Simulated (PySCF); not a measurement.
## Electronic structure of C5H5ClO2Si in real space

```xyz
14

O    -0.4952   -2.0700    1.5916
C    -0.2091   -1.3421    0.6701
C     1.1879   -0.8953    0.4642
C     1.5841    0.2915   -0.0202
Cl    3.2665    0.6527   -0.1524
C     0.6806    1.3998   -0.4256
O     1.1171    2.4355   -0.8734
Si   -1.2038    1.0789   -0.1950
C    -1.2107   -0.8251   -0.3136
H     1.9345   -1.5980    0.8123
H    -1.6113    1.5496    1.1274
H    -1.9511    1.7022   -1.2824
H    -0.9060   -1.1156   -1.3195
H    -2.1842   -1.2645   -0.1056
```

Geometry: GFN2-xTB.

All numbers below come from PySCF 2.14.0, wB97X-D/def2-SVPD, SCF density, gas phase.

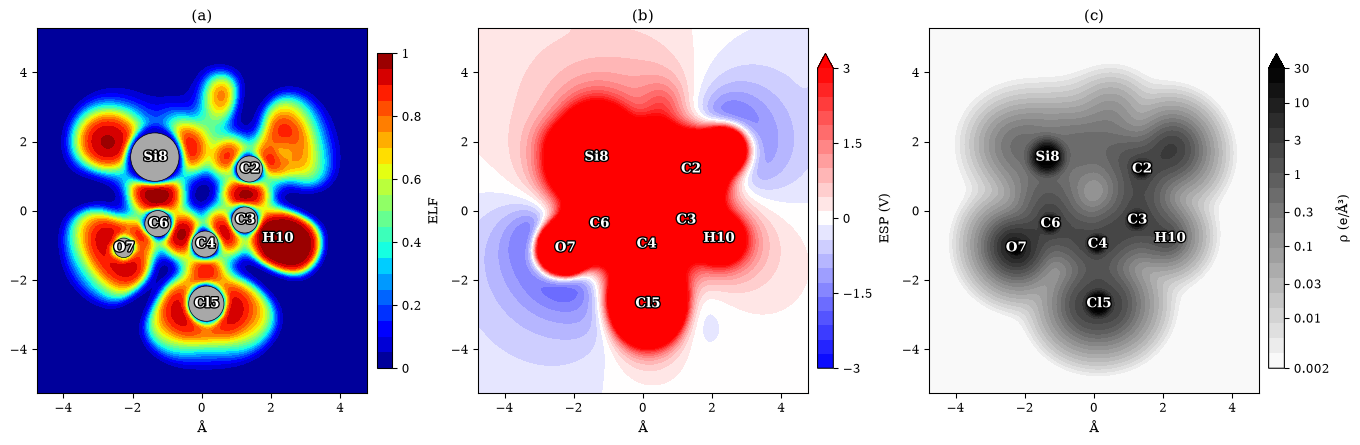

Figure 1. (a) electron localisation function; (b) molecular electrostatic potential; (c) total electron density on the plane of atoms C4, C6 and Si8. Grey discs cover the atomic cores in the ELF map.

Read the bonding off the picture.

Answer.
- The section cuts through C, Cl, O, Si and H sites.
- C–O (1.21 Å): ρ is about 3.3 e/Å³ halfway; the ELF peaks at about 0.85 between the atoms (a short, multiple covalent bond).
- C–C (1.34 Å): ρ at the midpoint is about 2.3 e/Å³; the ELF peaks at about 0.95 between the atoms (a multiple bond).
- C–Cl (1.73 Å): ρ at the midpoint is about 1.5 e/Å³; the ELF peaks at about 0.90 between the atoms (localised, covalent bonding).
- C–Si (1.93 Å): ρ is about 0.93 e/Å³ halfway; the ELF peaks at about 1 between the atoms: a covalent bond.
- C–H (1.08 Å): ρ at the midpoint is about 2 e/Å³; the ELF climbs to about 1 towards the hydrogen, as it does in any bond to H (an ordinary covalent bond to hydrogen).
- The ELF also peaks beside Cl5, O7 and O1, away from the bonds: lone-pair regions.
- In this plane, outside the dense part of the molecule, the potential is most negative (−1.8 V) near O7.

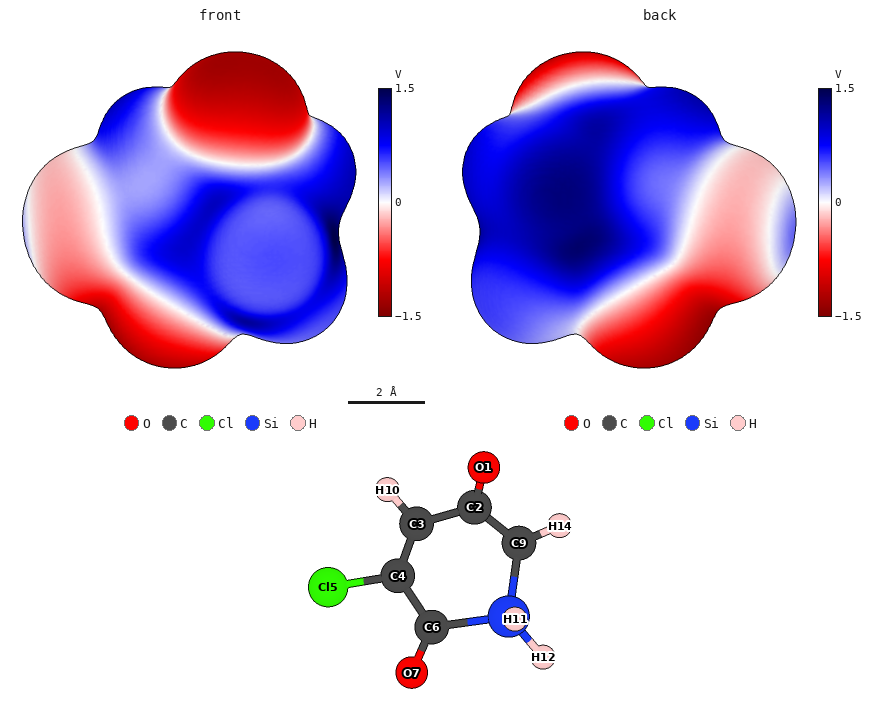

Figure 2. The electrostatic potential painted on the density surface at 0.001 e/bohr³, seen from the front and from behind; red is negative and blue positive. The bare structure is drawn below in the same view.

Describe the electrostatic potential map.

Answer. The most negative region (about −1.3 V) lies over O1 and O7, the most positive (about +1.4 V) over Si8. Cl5 shows a σ-hole: about +0.4 V at the tip opposite its bond, against about −0.4 V on its flanks.

The TDDFT wB97X-D/def2-SVPD run behind this (14 atoms in its input) took 2.1 min of wall time on one thread of Arm Neoverse N1, with a peak memory of 1 GiB. The host was shared with other jobs, which can slow a run.
